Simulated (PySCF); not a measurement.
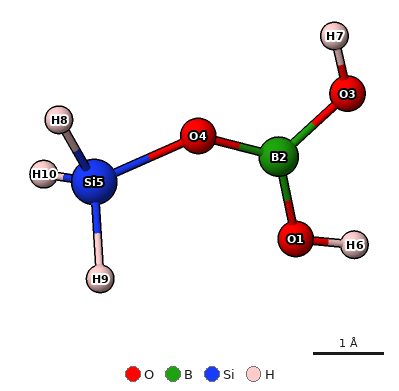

BSiH$_{5}$O$_{3}$, before the relaxation. The picture is a ball-and-stick view, seen at a tilt.

The start comes from GFN2-xTB. Its atoms were then displaced at random by about 0.01 Å.

These are results of PBE0-D3(BJ)/def2-SVP geometry optimisation, gas phase (PySCF), not measurements.

```xyz
10

O     0.4087   -1.7843    0.3604
B     0.8818   -0.5086    0.2298
O     2.2090   -0.3131    0.3625
O     0.1030    0.5355   -0.0228
Si   -1.4907    0.8657   -0.3222
H     1.0510   -2.4153    0.5397
H     2.5246    0.5944    0.2734
H    -1.4644    2.3286   -0.1320
H    -2.3729    0.1992    0.6552
H    -1.7997    0.4771   -1.6775
```

What does the optimiser find from here?

Answer. The largest move after the best rigid fit is that of H8, 0.35 Å. By element the largest moves are H 0.35 Å, O 0.27 Å, B 0.08 Å, Si 0.07 Å. Among the contacts that change: Si5–H10 1.443 → 1.491 Å, O1–H6 0.918 → 0.962 Å, B2–O4 1.327 → 1.366 Å, O4–Si5 1.655 → 1.674 Å. Bond angles that change, for instance: B2–O4–Si5 139.2° → 129.0°, O4–Si5–H8 99.0° → 106.3°, B2–O3–H7 116.7° → 111.2°. Over 12 geometry steps the energy falls by 0.236 eV. Cost: 31 s on 1 thread of Arm Neoverse V2, with other jobs on the host.

Final geometry:

```xyz
10

O     0.3097   -1.6624    0.1413
B     0.9341   -0.4537    0.2082
O     2.2697   -0.3879    0.4730
O     0.2099    0.6877    0.0084
Si   -1.4306    0.8577   -0.2790
H     0.9149   -2.3915    0.3065
H     2.5744    0.5244    0.4988
H    -1.6845    2.3205   -0.3998
H    -2.2258    0.3069    0.8567
H    -1.8213    0.1773   -1.5474
```

The end point in the same view:

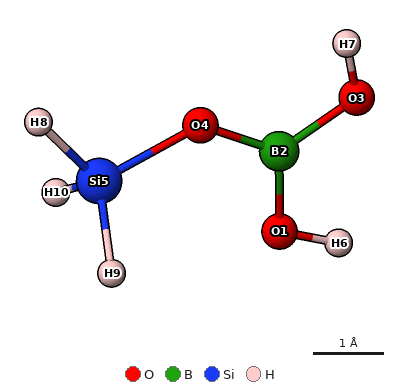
